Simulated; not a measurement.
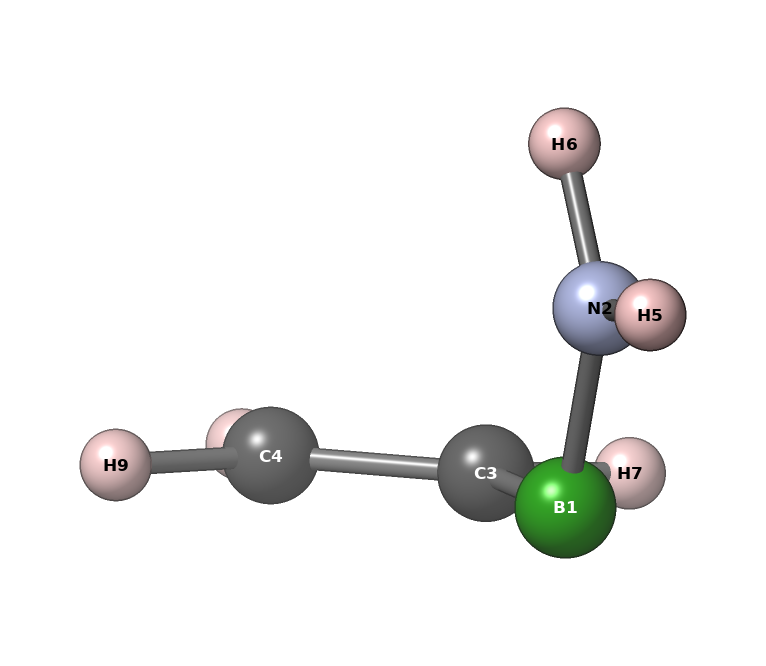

C3 lies behind B1. The molecule seen a little off the B1–C3 bond, B1 in front. Depth is shown by fading: the farther an atom, the more it takes the colour of the background. Charge −1, singlet. Computed geometry: PBE0-D4/def2-TZVPD optimisation. No frequency run is at hand to confirm it as a minimum.

**What is the torsion angle N2–B1–C3–C4? The sign is positive where the front bond must turn clockwise to cover the back bond.**

−88°, about perpendicular.

Run time: the PBE0-D4/def2-TZVPD run behind this (9 atoms in its input) took 37 s (wall time) on 2 threads of Intel Xeon Platinum 8488C. The host was shared, and the program was a development build.
